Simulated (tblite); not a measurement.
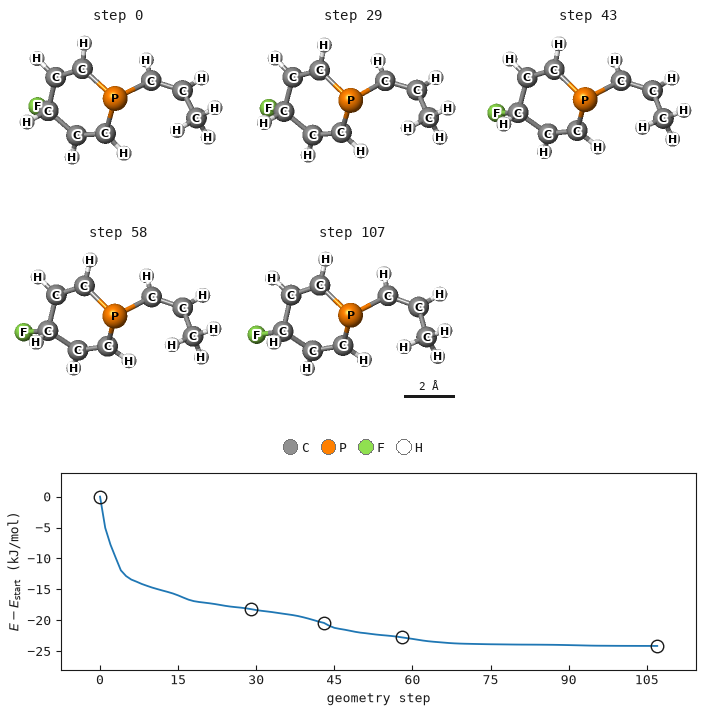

Frames of a relaxation of C8H10FP, marked on the history of the run. Style: ball-and-stick. Shown at a tilt.

Theory: GFN2-xTB geometry optimisation, gas phase in tblite. 

What happens along the run?

Answer. The atom that moves furthest after the best rigid fit is the F atom (1.05 Å). Largest moves by element: F 1.05 Å, H 0.87 Å, C 0.41 Å, P 0.17 Å. Among the contacts that change: C–P 1.856 → 1.819 Å, C–F 1.360 → 1.381 Å, C–C 1.506 → 1.488 Å, C–P 1.830 → 1.815 Å. Among the angles between lasting bonds that change: C–C–C 127.6° → 121.8°, C–C–C 127.1° → 121.7°, C–P–C 100.6° → 95.2°. Groups turn about C–C by about 30°, C–C by about 30°, C–P by about 20°. After 107 geometry steps the energy has fallen by 24.1 kJ/mol. From step 0 to 29: an H atom moves most (0.21 Å), energy −18.2 kJ/mol. From step 29 to 43: the F atom moves most (0.43 Å), energy −2.23 kJ/mol. From step 43 to 58: F and H atoms move most (0.22 Å), energy −2.34 kJ/mol. From step 58 to 107: an H atom moves most (0.23 Å), energy −1.38 kJ/mol.

```csv
step,"E − E(0), kJ/mol"
0,0.00
1,-5.06
2,-7.75
3,-9.86
4,-11.92
5,-12.85
6,-13.41
7,-13.75
8,-14.12
9,-14.42
10,-14.71
15,-15.97
20,-17.14
25,-17.78
30,-18.34
36,-19.03
41,-19.96
46,-21.39
51,-22.09
56,-22.54
61,-23.14
66,-23.61
71,-23.81
76,-23.89
81,-23.93
87,-23.97
92,-24.05
97,-24.12
102,-24.14
107,-24.15
```
